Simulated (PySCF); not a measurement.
Cu(CO)I (CCuIO).

Method: PBE0/def2-SVPD; geometry: GFN2-xTB; program: PySCF. Core potentials replace the inner electrons of I; spin–orbit coupling isn't included. This is a single-reference result, which may miss multireference character in this system. No frequency check shows the geometry to be a minimum. GFN2-xTB bond lengths at metals and heavier atoms can be off by up to 0.1 Å and shapes distorted, which carries into these values.

Geometry (Å), atoms numbered from 1:

```
Cu1      0.9765   -0.0164    0.0000
C2       2.7664   -0.0085    0.0000
O3       3.9025    0.0319    0.0000
I4      -1.4365    0.0051    0.0000
```

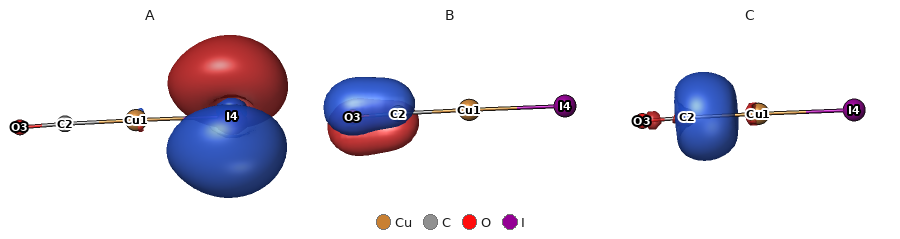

Pipek–Mezey orbitals, occupied; each surface holds about 80 % of the orbital's density. Energies are diagonal elements of the Fock matrix.

Question: Identify each orbital.

Answer: By panel:
- A: lone pair on I4 (p-type) (I4 91 %, Cu1 8 %; −7.0 eV)
- B: π bond O3–C2 (O3 71 %, C2 29 %; −14.8 eV)
- C: pair mostly on C2, directed at Cu1 (a polar σ bond or a donated lone pair) (C2 90 %, Cu1 7 %; −15.0 eV)

The PySCF run behind this (4 atoms in its input) took 15 s of wall time on one thread of Intel Xeon Platinum 8259CL (Skylake/Cascade Lake). The host was shared with other jobs.
